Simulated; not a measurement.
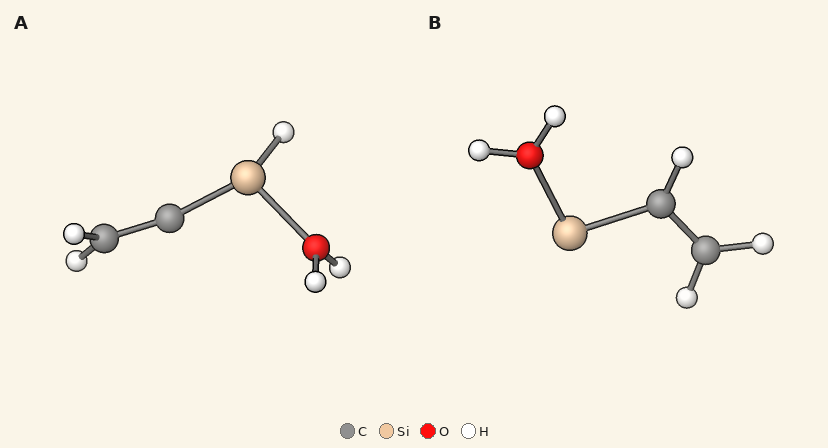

2 stationary structures of one formula. State: charge +1, singlet. Geometries: PBE0-D4/def2-TZVP. Electronic energies: RHF-CCSD(T) (frozen core)/def2-TZVPP, without zero-point energy. No frequency run is at hand to confirm each as a minimum. Each is one conformer, not always the lowest.

> Which is lowest in energy, and by how much?

B is lowest; A lies 30.2 kcal/mol above it.

Give E(B) − E(A) in kcal/mol at these levels too: PBE0-D4/def2-TZVP; PBE0-D4/def2-TZVPP; B3LYP-D4/def2-TZVPP; r2SCAN-D4/def2-TZVPP; ωB97M-V/def2-TZVPP; PBE-D4/def2-TZVPP; RHF-CCSD(T) (frozen core)/def2-TZVPP.

| level | E(B) − E(A) (kcal/mol) |
| --- | --- |
| PBE0-D4/def2-TZVP | −31.2 |
| PBE0-D4/def2-TZVPP | −31.3 |
| B3LYP-D4/def2-TZVPP | −30.3 |
| r2SCAN-D4/def2-TZVPP | −25.7 |
| ωB97M-V/def2-TZVPP | −35.4 |
| PBE-D4/def2-TZVPP | −27.4 |
| RHF-CCSD(T) (frozen core)/def2-TZVPP | −30.2 |

Run times: 14 timed runs behind this (inputs of 9 atoms) took 2.6 to 69 s of wall time each (median 4.2 s), on 2 threads of virtual AMD Turin. The hosts were shared, so the times are rough. The program was a development build.
